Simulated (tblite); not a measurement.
Run report: C$_{5}$H$_{11}$NOSi$_{2}$, geometry relaxation (part 1 of 3)

- system: C$_{5}$H$_{11}$NOSi$_{2}$
- method: GFN2-xTB geometry optimisation, gas phase (tblite 0.8.0)

It belongs to a series of runs on one base structure; here: O inserted into a Si-C bond.

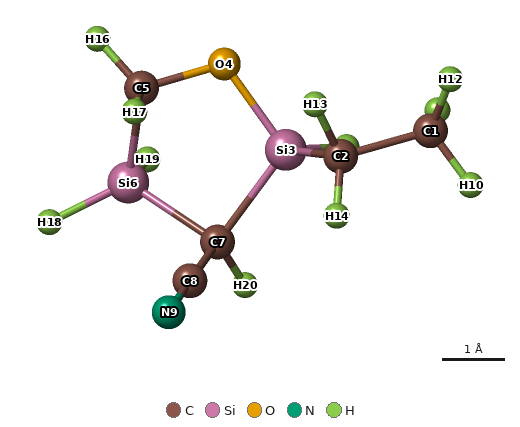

Figure 1. The input geometry (ball-and-stick view, seen at a tilt; atoms are numbered from 1 in the order of the input).

Input file
```
{"job": {"kind": "relax", "xc": "GFN2-xTB", "basis": "xTB"}, "charge": 0, "multiplicity": 1}
C      2.981100     0.143800    -0.237500
C      1.709700    -0.535900     0.289700
Si     0.301100     0.460600    -0.285400
O     -0.384100     1.457200     0.927300
C     -1.598100     0.890700     1.340200
Si    -2.520500     0.442800    -0.249200
C     -1.117300    -0.561300    -1.002500
C     -1.146000    -1.890700    -0.426600
N     -1.154600    -2.962300     0.027900
H      3.444700    -0.504800    -0.992800
H      2.720600     1.100600    -0.752900
H      3.683800     0.384000     0.576500
H      1.760800    -0.397700     1.426500
H      1.673900    -1.599100     0.034900
H      0.749100     1.344800    -1.379900
H     -2.176600     1.539400     2.004600
H     -1.354200    -0.095000     1.821600
H     -3.715400    -0.319900    -0.004700
H     -2.724500     1.667800    -1.027900
H     -1.138600    -0.554300    -2.092800
```

The first line tells a small driver script what to run in tblite; the rest is the geometry in Å.

Run on 1 CPU thread, shared host.

Run as:
```bash
OMP_NUM_THREADS=1 python <driver script> task.json out
```

The program's output
```
step      E/eV     max force
  0    -727.10228    2.581
  1    -727.30264    4.950
  2    -727.26326    4.728
  3    -727.46576    0.828
  4    -727.51184    0.552
  5    -727.59541    1.292
  6    -727.63172    0.778
  7    -727.65985    0.340
  8    -727.68430    0.599
  9    -727.70775    0.671
 10    -727.72548    0.413
 11    -727.74116    0.273
 12    -727.75756    0.533
 13    -727.77656    0.659
 14    -727.79698    0.447
 15    -727.81512    0.260
 16    -727.82838    0.349
 17    -727.83840    0.413
 18    -727.84634    0.264
 19    -727.85210    0.177
 20    -727.85636    0.164
 21    -727.85989    0.208
 22    -727.86345    0.170
 23    -727.86756    0.161
 24    -727.87203    0.195
 25    -727.87649    0.191
 26    -727.88134    0.235
 27    -727.88721    0.270
 28    -727.89369    0.197
 29    -727.90006    0.210
 30    -727.90608    0.169
 31    -727.91192    0.230
 32    -727.91858    0.223
 33    -727.92687    0.193
 34    -727.93601    0.231
 35    -727.94450    0.301
 36    -727.94310    0.501
 37    -727.96146    0.325
 38    -727.96932    0.205
 39    -727.98486    0.239
 40    -727.99199    0.251
 41    -728.00470    0.297
 42    -728.01523    0.241
 43    -728.02222    0.274
 44    -728.02796    0.283
 45    -728.03339    0.177
 46    -728.03918    0.142
 47    -728.04139    0.142
 48    -728.04473    0.153
 49    -728.04796    0.154
 50    -728.05082    0.200
 51    -728.05297    0.120
 52    -728.05494    0.116
 53    -728.05725    0.132
 54    -728.05940    0.187
 55    -728.06119    0.160
 56    -728.06218    0.097
 57    -728.06347    0.080
 58    -728.06473    0.132
 59    -728.06598    0.132
 60    -728.06707    0.098
 61    -728.06817    0.072
 62    -728.06929    0.095
 63    -728.07035    0.114
 64    -728.07112    0.089
 65    -728.07154    0.054
 66    -728.07204    0.071
 67    -728.07250    0.063
 68    -728.07343    0.059
 69    -728.07384    0.057
 70    -728.07437    0.044
 71    -728.07474    0.045
 72    -728.07523    0.046
 73    -728.07570    0.044
 74    -728.07608    0.036
 75    -728.07631    0.029
 76    -728.07647    0.025
 77    -728.07664    0.028
 78    -728.07681    0.027
 79    -728.07697    0.025
 80    -728.07710    0.027
 81    -728.07725    0.032
 82    -728.07744    0.040
 83    -728.07763    0.036
 84    -728.07776    0.024
 85    -728.07783    0.020
 86    -728.07790    0.021
 87    -728.07800    0.029
 88    -728.07817    0.036
 89    -728.07837    0.032
 90    -728.07860    0.039
 91    -728.07883    0.039
 92    -728.07913    0.046
 93    -728.07957    0.062
 94    -728.08013    0.059
 95    -728.08062    0.044
 96    -728.08093    0.045
 97    -728.08114    0.041
 98    -728.08135    0.038
 99    -728.08159    0.036
100    -728.08184    0.037
101    -728.08211    0.045
102    -728.08243    0.055
103    -728.08288    0.077
104    -728.08344    0.071
105    -728.08389    0.061
106    -728.08416    0.045
107    -728.08430    0.104
108    -728.08454    0.071
109    -728.08488    0.128
110    -728.08553    0.148
111    -728.08609    0.076
112    -728.08658    0.067
113    -728.08704    0.097
114    -728.08764    0.088
115    -728.08830    0.098
116    -728.08918    0.070
117    -728.08980    0.080
118    -728.09067    0.053
119    -728.09139    0.060
120    -728.09253    0.077
121    -728.09372    0.124
122    -728.09456    0.272
123    -728.09599    0.190
124    -728.09761    0.096
125    -728.09908    0.162
126    -728.10041    0.082
127    -728.10184    0.197
128    -728.10360    0.092
129    -728.10472    0.151
130    -728.10592    0.122
131    -728.10677    0.183
132    -728.10747    0.137
133    -728.10822    0.055
134    -728.10913    0.068
135    -728.11024    0.128
136    -728.11118    0.104
137    -728.11199    0.078
138    -728.11279    0.062
139    -728.11366    0.072
140    -728.11442    0.104
141    -728.11517    0.086
142    -728.11597    0.152
143    -728.11704    0.113
144    -728.11800    0.060
145    -728.11845    0.052
146    -728.11904    0.043
147    -728.11946    0.043
148    -728.11964    0.071
149    -728.11986    0.029
150    -728.11996    0.025
151    -728.12006    0.024
152    -728.12011    0.019
153    -728.12019    0.021
154    -728.12031    0.024
155    -728.12045    0.029
156    -728.12059    0.027
157    -728.12072    0.025
158    -728.12082    0.022
159    -728.12091    0.023
160    -728.12100    0.025
161    -728.12108    0.041
162    -728.12115    0.037
163    -728.12119    0.035
164    -728.12121    0.027
165    -728.12124    0.015
166    -728.12126    0.009
```

Trajectory as extended XYZ (Å, eV, eV/Å), 24 of the 167 frames kept, from step=0 to step=166
```
20
Properties=species:S:1:pos:R:3:forces:R:3 step=0 energy=-727.10228
C     2.9811    0.1438   -0.2375    0.2720   0.3470  -0.5520
C     1.7097   -0.5359    0.2897    1.4740  -0.0560   2.1180
Si    0.3011    0.4606   -0.2854   -0.8800   2.2110   0.0780
O    -0.3841    1.4572    0.9273    0.9950  -0.9600  -1.3160
C    -1.5981    0.8907    1.3402   -0.5960  -1.0200   0.2420
Si   -2.5205    0.4428   -0.2492   -0.7940   0.4360  -0.1850
C    -1.1173   -0.5613   -1.0025   -0.2950  -1.0030   0.3090
C    -1.1460   -1.8907   -0.4266    0.0520  -1.1250  -0.0680
N    -1.1546   -2.9623    0.0279    0.0090   2.0770  -0.7590
H     3.4447   -0.5048   -0.9928    0.1160   0.3190   0.3810
H     2.7206    1.1006   -0.7529    0.5300  -0.7560   0.5120
H     3.6838    0.3840    0.5765   -0.2070  -0.2890  -0.5570
H     1.7608   -0.3977    1.4265   -0.1630  -0.7130  -1.2860
H     1.6739   -1.5991    0.0349    0.0970   0.3040   0.2710
H     0.7491    1.3448   -1.3799   -0.3590   0.1270   0.1590
H    -2.1766    1.5394    2.0046    0.5680  -0.0460   0.1040
H    -1.3542   -0.0950    1.8216   -0.4620   0.8310   0.2920
H    -3.7154   -0.3199   -0.0047   -0.3720  -0.2070   0.0740
H    -2.7245    1.6678   -1.0279   -0.0340  -0.0950  -0.0130
H    -1.1386   -0.5543   -2.0928    0.0490  -0.3810   0.1940
20
Properties=species:S:1:pos:R:3:forces:R:3 step=7 energy=-727.65985
C     3.0263    0.1336   -0.2400    0.2160   0.0760   0.0510
C     1.7553   -0.4870    0.3356    0.1280  -0.1180   0.0010
Si    0.3068    0.5130   -0.3216   -0.0910  -0.0380  -0.0640
O    -0.4003    1.3648    0.8694    0.0200  -0.0090   0.0050
C    -1.6443    0.8486    1.3230   -0.0340   0.0330   0.1970
Si   -2.6158    0.4363   -0.2683    0.0350  -0.0320   0.1270
C    -1.1504   -0.5515   -0.9915   -0.0560  -0.1100  -0.1820
C    -1.1411   -1.8765   -0.4879   -0.0510   0.1030   0.3200
N    -1.1506   -2.9084    0.0129    0.0410  -0.0790  -0.0940
H     3.4972   -0.5036   -0.9800    0.0130  -0.1070   0.0150
H     2.7954    1.0745   -0.7255    0.1810   0.0960  -0.0470
H     3.7396    0.3515    0.5409    0.2570  -0.0810   0.1360
H     1.7719   -0.4862    1.4250    0.0500   0.2280   0.0360
H     1.6964   -1.5378    0.0793   -0.0100  -0.1910  -0.2130
H     0.6907    1.4260   -1.3998   -0.1220   0.1130   0.0420
H    -2.0713    1.5635    2.0196   -0.1000   0.2640  -0.0820
H    -1.4285   -0.0477    1.9124   -0.1770  -0.1210  -0.0240
H    -3.8031   -0.3547    0.0107   -0.0890   0.0210  -0.0320
H    -2.7470    1.6753   -1.0450   -0.1430  -0.1430   0.0490
H    -1.1322   -0.6230   -2.0721   -0.0700   0.0960  -0.2410
20
Properties=species:S:1:pos:R:3:forces:R:3 step=14 energy=-727.79698
C     3.1244    0.1171   -0.2166    0.1000   0.0610  -0.1820
C     1.8095   -0.4677    0.2944    0.0320  -0.0160   0.1580
Si    0.3122    0.4930   -0.3460   -0.3170   0.0500  -0.0900
O    -0.4029    1.2721    0.8907    0.1500  -0.0030   0.1980
C    -1.6831    0.8647    1.3424   -0.0350  -0.0670   0.0010
Si   -2.6508    0.3996   -0.2343   -0.0400   0.0520  -0.1300
C    -1.1889   -0.5481   -1.0242    0.1570  -0.1100   0.0900
C    -1.1602   -1.8553   -0.4670    0.0560   0.2980  -0.3280
N    -1.1254   -2.9018   -0.0052    0.0060  -0.3060   0.2000
H     3.5547   -0.5398   -0.9567    0.1720  -0.1350  -0.2140
H     2.9655    1.0763   -0.6920    0.0140   0.1800  -0.0530
H     3.8651    0.2724    0.5601   -0.0490  -0.1410   0.1800
H     1.8023   -0.4219    1.3844   -0.0560  -0.0330   0.0150
H     1.7439   -1.5221    0.0297    0.0410  -0.0200   0.0340
H     0.5919    1.5086   -1.3617    0.0620   0.0190  -0.0220
H    -2.0745    1.6713    1.9664   -0.0480  -0.0860  -0.1170
H    -1.5625   -0.0306    1.9672   -0.0440   0.1570   0.0980
H    -3.8708   -0.3509    0.0034   -0.0320  -0.1060   0.0790
H    -2.8583    1.6043   -1.0234   -0.1020   0.1500  -0.1000
H    -1.1972   -0.6304   -2.1144   -0.0670   0.0560   0.1840
20
Properties=species:S:1:pos:R:3:forces:R:3 step=22 energy=-727.86345
C     3.1911    0.1010   -0.2369    0.0080   0.0100  -0.0190
C     1.8452   -0.4403    0.2562   -0.0400  -0.0200   0.0320
Si    0.3071    0.4983   -0.3454   -0.1640  -0.0070  -0.0460
O    -0.3781    1.1699    0.9731   -0.0170  -0.0350   0.0070
C    -1.7152    0.8706    1.3399   -0.0240   0.0100   0.0170
Si   -2.6782    0.3959   -0.2437    0.0520  -0.0300  -0.0100
C    -1.2000   -0.5518   -1.0161    0.0970   0.0230   0.0300
C    -1.1463   -1.8693   -0.4813   -0.0470   0.1300  -0.0970
N    -1.1059   -2.9120   -0.0042    0.0310   0.0340  -0.0270
H     3.6247   -0.5473   -0.9923   -0.0460  -0.0290  -0.0730
H     3.1043    1.0934   -0.6699   -0.0500   0.0380   0.0530
H     3.8956    0.1581    0.5875    0.0640   0.0020   0.0040
H     1.8159   -0.3799    1.3460    0.0440  -0.0090   0.0020
H     1.7819   -1.5006    0.0171   -0.0420  -0.0350  -0.0200
H     0.5508    1.5525   -1.3394    0.0220  -0.0450   0.0330
H    -2.1173    1.7317    1.8760    0.0380   0.0280  -0.0310
H    -1.6794    0.0302    2.0450   -0.0940   0.0740  -0.0120
H    -3.8814   -0.3828    0.0321    0.0610  -0.0310   0.0380
H    -2.9691    1.5932   -1.0417    0.0250  -0.0630   0.0200
H    -1.2507   -0.6003   -2.1051    0.0810  -0.0430   0.0980
20
Properties=species:S:1:pos:R:3:forces:R:3 step=29 energy=-727.90006
C     3.2050    0.0883   -0.2616   -0.1440  -0.0270   0.0520
C     1.8541   -0.4427    0.2446   -0.0120   0.0180   0.0800
Si    0.3038    0.5039   -0.3105    0.0300  -0.0480   0.0120
O    -0.3801    1.0691    1.0543    0.0520   0.0210   0.0220
C    -1.7566    0.9012    1.3425    0.0000   0.0440   0.0230
Si   -2.6753    0.3798   -0.2471   -0.0170  -0.0140  -0.0160
C    -1.1830   -0.5249   -1.0133    0.1120  -0.0730  -0.0350
C    -1.1348   -1.8435   -0.4941    0.0560   0.0660  -0.0850
N    -1.0764   -2.8973   -0.0491   -0.0040  -0.1880   0.0940
H     3.5896   -0.5229   -1.0784   -0.0830   0.1390   0.0490
H     3.1288    1.1219   -0.6020    0.0000  -0.1520   0.0190
H     3.9277    0.0632    0.5540    0.0360  -0.0390  -0.1590
H     1.8544   -0.3739    1.3355   -0.0050  -0.0910  -0.0400
H     1.7491   -1.5032    0.0015    0.1070   0.1070   0.0410
H     0.5587    1.5455   -1.3161   -0.0240   0.0550   0.0870
H    -2.1217    1.8288    1.7829    0.0000   0.0880   0.0010
H    -1.8486    0.1242    2.1113    0.0530   0.0530  -0.0130
H    -3.8085   -0.4648    0.1014   -0.0710  -0.0360  -0.0340
H    -3.0087    1.5476   -1.0608   -0.0430   0.0140  -0.0290
H    -1.1829   -0.5897   -2.0979   -0.0450   0.0640  -0.0690
20
Properties=species:S:1:pos:R:3:forces:R:3 step=36 energy=-727.94310
C     3.1738    0.0688   -0.2838    0.0920   0.0490  -0.1700
C     1.8526   -0.4586    0.2956    0.3200  -0.1110  -0.0320
Si    0.2955    0.4954   -0.2216    0.4430  -0.0670   0.2240
O    -0.3887    0.9432    1.1840   -0.3230   0.1700  -0.1040
C    -1.8049    1.0047    1.3371    0.0490  -0.1050   0.1660
Si   -2.6445    0.3206   -0.2549   -0.1770   0.1030   0.0680
C    -1.1135   -0.5342   -1.0310   -0.2100   0.0830   0.0650
C    -1.0557   -1.8704   -0.5592   -0.0950   0.0780   0.0030
N    -1.0343   -2.9189   -0.0971    0.0620  -0.1350  -0.0390
H     3.4005   -0.4094   -1.2454   -0.1350   0.1110   0.2640
H     3.1122    1.1428   -0.4741    0.1270  -0.1420   0.1820
H     4.0236   -0.1302    0.3881   -0.4110   0.0930  -0.2440
H     1.9082   -0.4482    1.3886   -0.0180   0.0440  -0.1490
H     1.7683   -1.5055    0.0001   -0.0970  -0.0090   0.1240
H     0.5565    1.5905   -1.1668   -0.0340   0.0880   0.0670
H    -2.0948    2.0378    1.6083    0.1800  -0.3990  -0.1800
H    -2.0597    0.3592    2.1990    0.1270   0.2860  -0.2090
H    -3.7090   -0.6030    0.1504    0.0630   0.0800  -0.1150
H    -3.0946    1.4397   -1.1017    0.0570  -0.1660   0.0590
H    -1.0966   -0.5136   -2.1185   -0.0180  -0.0500   0.0210
```

Run time: the GFN2-xTB geometry optimisation behind this (20 atoms in its input) needed 5.9 s of wall time on one thread of Intel Xeon at 2.5 GHz, with a peak memory of 0.18 GiB. The machine was shared with other jobs, which can slow a run.
